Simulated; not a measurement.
**Geometry relaxation, with input and output: AlH2ClF2**

The run: geometry relaxation of AlH2ClF2. Method and program: RKS PBE-D4/def2-SVP.

The input holds or restrains some coordinates. It belongs to a series of runs on one base structure; here: pulled along the bonds that form and break, towards end B. Figures and captions count atoms from 1; the log counts them from 0 in places.

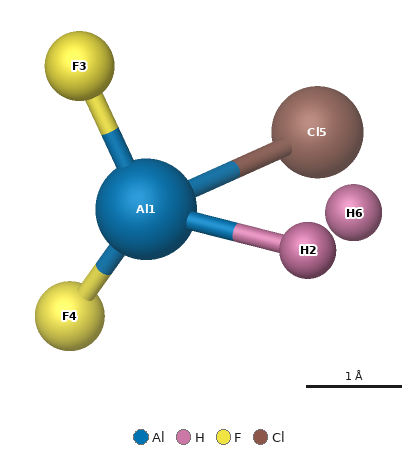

Figure 1. The structure as given in the input (ball-and-stick view, seen at a tilt; atoms are numbered from 1 in the order of the input). Sticks mark near contacts. Bond lengths as drawn: Al–Cl 2.53 Å, Al–F 1.69 Å and Al–H 1.91 Å.

## Input file
```yaml
crystal:
  periodic: [false, false, false]
  atoms:
    - { symbol: Al, position_ang: [0.0, 0.0, 0.0] }
    - { symbol: H, position_ang: [0.0, 0.0, 1.91] }
    - { symbol: F, position_ang: [1.4635, 0.0, -0.845] }
    - { symbol: F, position_ang: [-1.4635, 0.0, -0.845] }
    - { symbol: Cl, position_ang: [0.1058, -2.3986, 0.7978] }
    - { symbol: H, position_ang: [0.0433, -0.9822, 1.9502] }
basis:
  gaussian: { orbitals: def2-SVP }
hamiltonian:
  xc: pbe
  dispersion: d4
relax:
  f_tol: 0.15
  max_steps: 25
  restrain:
    - { distance: [0, 4], at: 2.23, k: 30.0 }
    - { distance: [5, 1], at: 0.66, k: 30.0 }
    - { distance: [0, 1], at: 2.76, k: 30.0 }
    - { distance: [5, 4], at: 2.57, k: 30.0 }
```

Machine: 1 thread of Arm Neoverse V1, 24 GiB of memory available, shared host.

Launch command:
```bash
dft run input.yaml --threads 1 --pin off --max-ram 2048MiB --backend cpu --events-out ev --progress --plain --runs-dir out
```

## What the program printed
```
The last accepted step is kept in [file] (removed where the run ends without a failure and the disk answers)
Engine: dft, aarch64-unknown-linux-gnu
Functional definition: PBE
  parameter kappa = 0.804
  parameter beta = 0.06672455060314922
  exchange = pbe_x(kappa = kappa, mu = beta*pi^2/3)
  correlation = pbe_c(beta = beta)
800 factors; their error is unknown
mean field evaluation 1: about -24559.8702 eV, gradient 5.2e1 eV
mean field evaluation 2: about -24527.5074 eV, gradient 1.5e2 eV
mean field evaluation 4: about -24564.4667 eV, gradient 7.5e0 eV
mean field evaluation 8: about -24564.6341 eV, gradient 2.0e-1 eV
mean field evaluation 16: about -24564.5855 eV, gradient 4.7e-5 eV
mean field -24564.58553861 eV, -902.7318680697 hartree, gradient 4.7e-5 eV, S^2 0.000000; 0 other end points of the search recorded, 0 dependent functions left out
the calculation of the forces begins
reference -24564.58557619 eV, -902.7318694510 hartree; 25, 25 occupied and 49, 49 virtual orbitals, 800 factors
relax step   1: F+E_penalty+E_count = -24564.69929615 eV  Δ(F+E_penalty+E_count) = +0.000e0 eV  max|allowed force component| = 3.194e0 eV/Å  E_restraint = 22.04157331 eV  max|allowed force component, restraints' pulls added| = 2.725e1 eV/Å  Δτ_max = 0.0000 Å  (26 SCF iters, accepted)
  distance Al 0 - Cl 4 = 2.5300 Å
  distance H 5 - H 1 = 0.9840 Å
  distance Al 0 - H 1 = 1.9100 Å
  distance H 5 - Cl 4 = 1.8271 Å
these checks for a lower state are left out or cut short: starts, cluster_reference, orbital_swaps, neighbouring_geometries, increment
800 factors; their error is unknown
mean field -24564.91804039 eV, -902.7440872849 hartree, gradient 1.2e-5 eV, S^2 0.000000; 0 other end points of the search recorded, 0 dependent functions left out
the calculation of the forces begins
reference -24564.91807849 eV, -902.7440886849 hartree; 25, 25 occupied and 49, 49 virtual orbitals, 800 factors
relax step   2: F+E_penalty+E_count = -24565.02930566 eV  Δ(F+E_penalty+E_count) = -3.300e-1 eV  max|allowed force component| = 4.198e0 eV/Å  E_restraint = 8.43774389 eV  max|allowed force component, restraints' pulls added| = 1.569e1 eV/Å  Δτ_max = 0.1948 Å  (32 SCF iters, accepted)
  distance Al 0 - Cl 4 = 2.4489 Å
  distance H 5 - H 1 = 0.7976 Å
  distance Al 0 - H 1 = 2.2272 Å
  distance H 5 - Cl 4 = 2.1098 Å
these checks for a lower state are left out or cut short: starts, cluster_reference, orbital_swaps, neighbouring_geometries, increment
800 factors; their error is unknown
mean field evaluation 32: about -24565.4786 eV, gradient 1.7e-5 eV
mean field -24565.47858015 eV, -902.7646867411 hartree, gradient 1.7e-5 eV, S^2 0.000000; 0 other end points of the search recorded, 0 dependent functions left out
the calculation of the forces begins
reference -24565.47861752 eV, -902.7646881145 hartree; 25, 25 occupied and 49, 49 virtual orbitals, 800 factors
relax step   3: F+E_penalty+E_count = -24565.58924402 eV  Δ(F+E_penalty+E_count) = -5.599e-1 eV  max|allowed force component| = 3.876e0 eV/Å  E_restraint = 1.79029964 eV  max|allowed force component, restraints' pulls added| = 7.960e0 eV/Å  Δτ_max = 0.1948 Å  (31 SCF iters, accepted)
  distance Al 0 - Cl 4 = 2.3183 Å
  distance H 5 - H 1 = 0.7097 Å
  distance Al 0 - H 1 = 2.5026 Å
  distance H 5 - Cl 4 = 2.3631 Å
these checks for a lower state are left out or cut short: starts, cluster_reference, orbital_swaps, neighbouring_geometries, increment
800 factors; their error is unknown
mean field -24565.98608653 eV, -902.7833372566 hartree, gradient 2.3e-5 eV, S^2 0.000000; 0 other end points of the search recorded, 0 dependent functions left out
the calculation of the forces begins
reference -24565.98612403 eV, -902.7833386346 hartree; 25, 25 occupied and 49, 49 virtual orbitals, 800 factors
relax step   4: F+E_penalty+E_count = -24566.09420841 eV  Δ(F+E_penalty+E_count) = -5.050e-1 eV  max|allowed force component| = 3.271e0 eV/Å  E_restraint = 0.08250136 eV  max|allowed force component, restraints' pulls added| = 2.362e0 eV/Å  Δτ_max = 0.1943 Å  (32 SCF iters, accepted)
  distance Al 0 - Cl 4 = 2.1948 Å
  distance H 5 - H 1 = 0.6977 Å
  distance Al 0 - H 1 = 2.7220 Å
  distance H 5 - Cl 4 = 2.5327 Å
these checks for a lower state are left out or cut short: starts, cluster_reference, orbital_swaps, neighbouring_geometries, increment
800 factors; their error is unknown
mean field -24566.12670602 eV, -902.7885049275 hartree, gradient 8.7e-6 eV, S^2 0.000000; 0 other end points of the search recorded, 0 dependent functions left out
the calculation of the forces begins
reference -24566.12674379 eV, -902.7885063154 hartree; 25, 25 occupied and 49, 49 virtual orbitals, 800 factors
relax step   5: F+E_penalty+E_count = -24566.23569411 eV  Δ(F+E_penalty+E_count) = -1.415e-1 eV  max|allowed force component| = 2.621e0 eV/Å  E_restraint = 0.08753986 eV  max|allowed force component, restraints' pulls added| = 1.761e0 eV/Å  Δτ_max = 0.1944 Å  (31 SCF iters, accepted)
  distance Al 0 - Cl 4 = 2.1813 Å
  distance H 5 - H 1 = 0.7083 Å
  distance Al 0 - H 1 = 2.7873 Å
  distance H 5 - Cl 4 = 2.5897 Å
these checks for a lower state are left out or cut short: starts, cluster_reference, orbital_swaps, neighbouring_geometries, increment
800 factors; their error is unknown
mean field -24566.25015589 eV, -902.7930416265 hartree, gradient 2.1e-5 eV, S^2 0.000000; 0 other end points of the search recorded, 0 dependent functions left out
the calculation of the forces begins
reference -24566.25019355 eV, -902.7930430104 hartree; 25, 25 occupied and 49, 49 virtual orbitals, 800 factors
relax step   6: F+E_penalty+E_count = -24566.35742526 eV  Δ(F+E_penalty+E_count) = -1.217e-1 eV  max|allowed force component| = 1.211e0 eV/Å  E_restraint = 0.12975304 eV  max|allowed force component, restraints' pulls added| = 1.078e0 eV/Å  Δτ_max = 0.1340 Å  (32 SCF iters, accepted)
  distance Al 0 - Cl 4 = 2.1884 Å
  distance H 5 - H 1 = 0.7430 Å
  distance Al 0 - H 1 = 2.7603 Å
  distance H 5 - Cl 4 = 2.5747 Å
these checks for a lower state are left out or cut short: starts, cluster_reference, orbital_swaps, neighbouring_geometries, increment
800 factors; their error is unknown
mean field evaluation 64: about -24566.2479 eV, gradient 1.0e-5 eV
mean field -24566.24788667 eV, -902.7929582344 hartree, gradient 1.0e-5 eV, S^2 0.000000; 0 other end points of the search recorded, 0 dependent functions left out
the calculation of the forces begins
reference -24566.24792403 eV, -902.7929596072 hartree; 25, 25 occupied and 49, 49 virtual orbitals, 800 factors
relax step   7: F+E_penalty+E_count = -24566.35606757 eV  Δ(F+E_penalty+E_count) = +1.358e-3 eV  max|allowed force component| = 1.644e0 eV/Å  E_restraint = 0.10589055 eV  max|allowed force component, restraints' pulls added| = 5.059e-1 eV/Å  Δτ_max = 0.1906 Å  (32 SCF iters, accepted)
  distance Al 0 - Cl 4 = 2.1851 Å
  distance H 5 - H 1 = 0.7295 Å
  distance Al 0 - H 1 = 2.7541 Å
  distance H 5 - Cl 4 = 2.5834 Å
these checks for a lower state are left out or cut short: starts, cluster_reference, orbital_swaps, neighbouring_geometries, increment
800 factors; their error is unknown
mean field -24566.25956406 eV, -902.7933873706 hartree, gradient 1.1e-5 eV, S^2 0.000000; 0 other end points of the search recorded, 0 dependent functions left out
the calculation of the forces begins
reference -24566.25960173 eV, -902.7933887548 hartree; 25, 25 occupied and 49, 49 virtual orbitals, 800 factors
relax step   8: F+E_penalty+E_count = -24566.36773829 eV  Δ(F+E_penalty+E_count) = -1.167e-2 eV  max|allowed force component| = 1.818e0 eV/Å  E_restraint = 0.09844953 eV  max|allowed force component, restraints' pulls added| = 2.749e-2 eV/Å  Δτ_max = 0.0708 Å  (27 SCF iters, accepted)
```

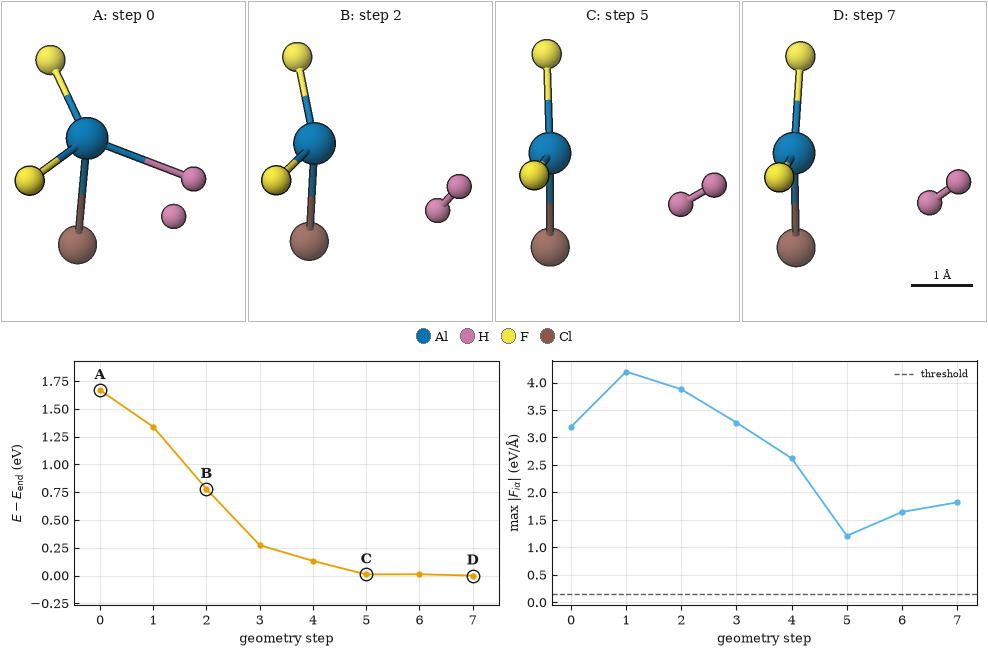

Figure 2. Frames of the restrained relaxation (ball-and-stick view, seen at a tilt) above the curves, on which the letters mark them (the first geometry is step 0 here and step 1 in the log).

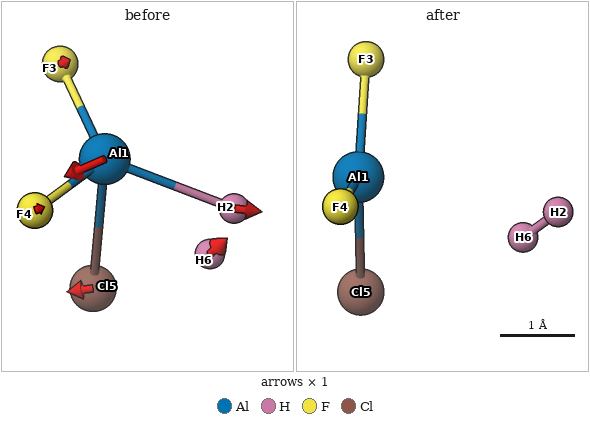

Figure 3. Before (left) and after (right) the restrained relaxation, at one scale (ball-and-stick view, seen at a tilt). The red arrows give the displacements, at true length. The energy falls by 1.668 eV in 7 geometry steps. Largest force component: 3.2 eV/Å at the start, 1.8 eV/Å at the end. The largest move after the best rigid fit is that of Al1, 0.71 Å. By element the largest moves are Al 0.71 Å, H 0.43 Å, Cl 0.38 Å, F 0.19 Å. Among the contacts that change: Al1–H2 1.910 → 2.753 Å, Al1–Cl5 2.530 → 2.184 Å, H2–H6 0.984 → 0.726 Å, Al1–F3 1.690 → 1.661 Å. New bonds form: H2–H6 (0.98 → 0.73 Å). Among the angles that change: F3–Al1–Cl5 97.0° → 119.8°, F4–Al1–Cl5 101.2° → 120.1°. (Atoms are counted from 1 in the order of the input.)

```
  distance Al 0 - Cl 4 = 2.1838 Å
  distance H 5 - H 1 = 0.7257 Å
  distance Al 0 - H 1 = 2.7526 Å
  distance H 5 - Cl 4 = 2.5780 Å
800 factors; their error is unknown
mean field -24566.25956406 eV, -902.7933873706 hartree, gradient 1.1e-5 eV, S^2 0.000000; 1 other end points of the search recorded, 0 dependent functions left out
the calculation of the forces begins
reference -24566.25960173 eV, -902.7933887548 hartree; 25, 25 occupied and 49, 49 virtual orbitals, 800 factors
Total energy: -24566.36777595 eV, -902.7973640842 hartree
Atom 0 at     0.023756    -0.592021    -0.367126 Å, force     0.029421    -1.209903     0.726333 eV/Å
Atom 1 at     0.009506     0.098048     2.297511 Å, force    -0.047835     1.818458     0.489687 eV/Å
Atom 2 at     1.442754     0.185605    -0.741148 Å, force     0.019278     0.001439    -0.007009 eV/Å
Atom 3 at    -1.431166     0.123470    -0.728172 Å, force    -0.012522    -0.009343    -0.003857 eV/Å
Atom 4 at     0.076855    -2.612825     0.459133 Å, force    -0.033580     1.086722    -0.666322 eV/Å
Atom 5 at     0.027395    -0.583077     2.047802 Å, force     0.045237    -1.687372    -0.538832 eV/Å
Dipole moment:    -0.002138     0.032966     0.120471 e Å
```

## Trajectory as extended XYZ (Å, eV, eV/Å), 8 frames, from step=1 to step=8
```
6
Properties=species:S:1:pos:R:3:forces:R:3 step=1 energy=-24564.69930
Al    0.0000    0.0000    0.0000    0.1299  -3.1937   0.0584
H     0.0000    0.0000    1.9100    0.0013   0.1419  -0.2673
F     1.4635    0.0000   -0.8450   -0.4915   0.7619   0.5533
F    -1.4635    0.0000   -0.8450    0.4877   0.6680   0.6062
Cl    0.1058   -2.3986    0.7978   -0.1178   1.3489   0.1855
H     0.0433   -0.9822    1.9502   -0.0096   0.2728  -1.1361
6
Properties=species:S:1:pos:R:3:forces:R:3 step=2 energy=-24565.02931
Al    0.0031   -0.1169   -0.1227    0.1046  -4.1982   0.5629
H     0.0014   -0.0286    2.1027   -0.0397   0.9598   0.0646
F     1.4818    0.0098   -0.8616    0.1499   0.9364   0.1524
F    -1.4799    0.0086   -0.8598   -0.0780   0.8172   0.2596
Cl    0.1065   -2.4308    0.6727   -0.1460   1.6602  -0.6172
H     0.0363   -0.8228    2.0367    0.0093  -0.1753  -0.4223
6
Properties=species:S:1:pos:R:3:forces:R:3 step=3 energy=-24565.58924
Al    0.0066   -0.2713   -0.2415    0.0285  -3.8764   0.7158
H     0.0009   -0.0094    2.2474   -0.1332   3.0595   0.4965
F     1.4954    0.0322   -0.8664    0.4525   0.9150  -0.0615
F    -1.4908    0.0282   -0.8617   -0.3006   0.7599   0.0744
Cl    0.1055   -2.4496    0.5458   -0.1586   1.6670  -0.6830
H     0.0315   -0.7109    2.1444    0.1115  -2.5249  -0.5421
6
Properties=species:S:1:pos:R:3:forces:R:3 step=4 energy=-24566.09421
Al    0.0073   -0.4407   -0.3367    0.2964  -1.7725  -0.0967
H    -0.0004    0.0370    2.3431   -0.1419   3.2712   0.6250
F     1.5246    0.0830   -0.8614   -0.8543   0.2303   0.3288
F    -1.5123    0.0687   -0.8496    0.6987   0.1864   0.3263
Cl    0.1007   -2.4819    0.4643   -0.1282   1.0673  -0.5078
H     0.0292   -0.6469    2.2084    0.1294  -2.9828  -0.6756
6
Properties=species:S:1:pos:R:3:forces:R:3 step=5 energy=-24566.23569
Al    0.0284   -0.5977   -0.4373   -0.6194  -2.5074   1.5700
H    -0.0020    0.0962    2.2620   -0.1041   2.6208   0.4727
F     1.4086    0.1691   -0.7312    1.6957   0.9076  -0.4754
F    -1.3999    0.1333   -0.7073   -1.0237   0.4609  -0.2989
Cl    0.0880   -2.5844    0.4612   -0.0499   0.9694  -0.7747
H     0.0259   -0.5973    2.1207    0.1013  -2.4513  -0.4936
6
Properties=species:S:1:pos:R:3:forces:R:3 step=6 energy=-24566.35742
Al    0.0479   -0.5926   -0.3179    0.3057  -0.8862   0.1817
H    -0.0218    0.0826    2.3576    0.0109   1.1369   0.3284
F     1.4369    0.1803   -0.8618   -0.3133  -0.3017   0.3147
F    -1.3897    0.1588   -0.6983    0.0187  -0.1300   0.1521
Cl    0.1077   -2.6325    0.4719   -0.0311   1.2107  -0.6051
H    -0.0319   -0.5774    2.0165    0.0091  -1.0295  -0.3718
6
Properties=species:S:1:pos:R:3:forces:R:3 step=7 energy=-24566.35607
Al    0.0078   -0.6211   -0.3929    0.5369  -0.7637   0.8728
H     0.0197    0.1138    2.2613   -0.0667   1.6444   0.4024
F     1.4461    0.2043   -0.6729   -0.5059  -0.3389  -0.0127
F    -1.4424    0.1289   -0.7096    0.0362  -0.0934  -0.0797
Cl    0.0701   -2.6320    0.4598   -0.0550   1.0808  -0.7519
H     0.0479   -0.5748    2.0223    0.0545  -1.5292  -0.4310
6
Properties=species:S:1:pos:R:3:forces:R:3 step=8 energy=-24566.36774
Al    0.0238   -0.5920   -0.3671    0.0294  -1.2099   0.7263
H     0.0095    0.0980    2.2975   -0.0478   1.8185   0.4897
F     1.4428    0.1856   -0.7411    0.0193   0.0014  -0.0070
F    -1.4312    0.1235   -0.7282   -0.0125  -0.0093  -0.0039
Cl    0.0769   -2.6128    0.4591   -0.0336   1.0867  -0.6663
H     0.0274   -0.5831    2.0478    0.0452  -1.6874  -0.5388
```

## Summary

```json
{"quantity": "outcome", "value": "converged under the restraints of the input"}
{"quantity": "total energy", "value": "−24566.3678 eV"}
{"quantity": "mean-field energy", "value": "−24566.2596 eV"}
{"quantity": "largest force (length of the vector) at the end, held atoms and coordinates included", "value": "1.884 eV/Å"}
{"quantity": "wall time", "value": "18 s"}
{"quantity": "peak memory", "value": "0.14 GiB"}
```
